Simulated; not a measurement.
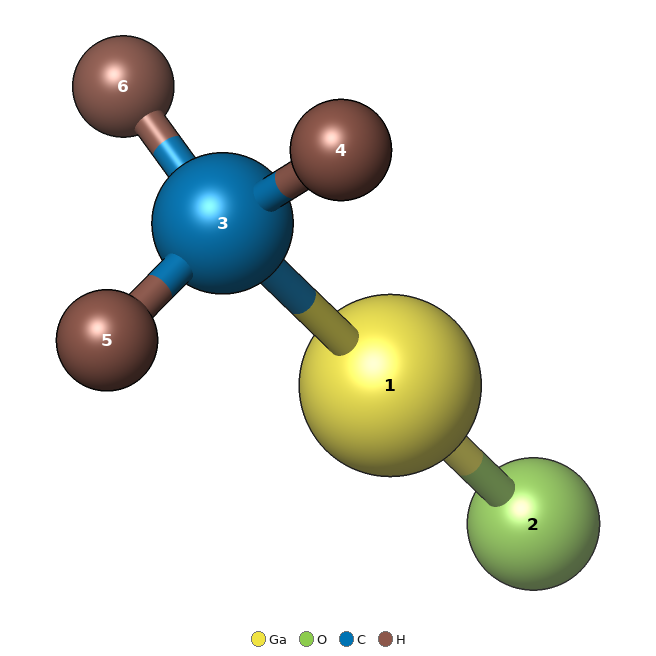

The geometry was computed by an optimisation with PBE0-D4/def2-TZVP.

List the bonds and their lengths.

| bond | length (Å) |
| --- | --- |
| Ga1–O2 | 1.643 |
| Ga1–C3 | 1.924 |
| C3–H4 | 1.090 |
| C3–H5 | 1.090 |
| C3–H6 | 1.090 |

A run of the PBE0-D4/def2-TZVP relaxation behind this (6 atoms in its input) took 10 s of wall time on 4 threads of Arm Neoverse V1. The host was shared with other jobs. The program was a development build.
